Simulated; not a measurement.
System: the neutral radium atom, configuration [Rn] 7s2. It is put inside a hard spherical wall of varying radius. Computed with the in-house radial solver: scalar-relativistic Kohn-Sham, LDA (Slater exchange, VWN5 correlation), spin-polarised, spherical densities, point nucleus. Wanted, and plotted below: the outer orbital energies (spin up), on a scale that is linear within ±10 eV and logarithmic beyond.

The levels rise as the wall closes in: 7s↑ goes from −3.42 eV at 15 bohr to 689.6 eV at 1.5 bohr and passes zero between 7 and 4 bohr. On compression 6d↑ drops below 7s↑ between 7 and 4 bohr; the level of higher l rises less. The fastest to rise is 7p↑ (by 779.0 eV), the slowest 6s↑ (by 266.7 eV): the wall presses hardest on the most extended orbitals.

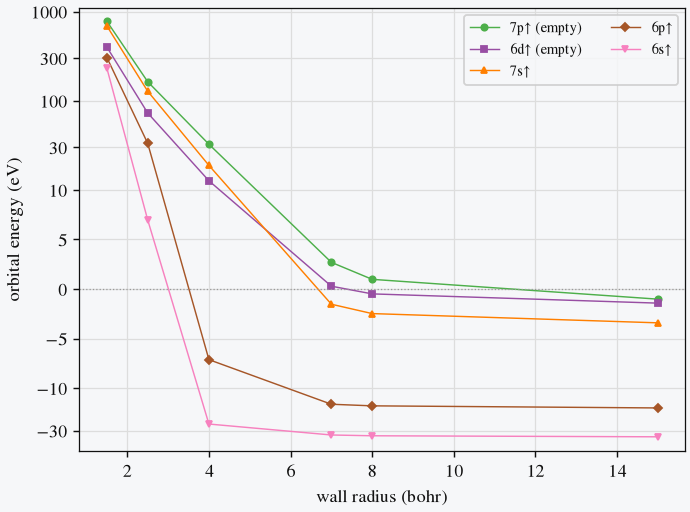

Run times: 6 timed runs behind this needed 0.35 to 0.4 s of wall time each (median 0.37 s), on one thread (processor not recorded).
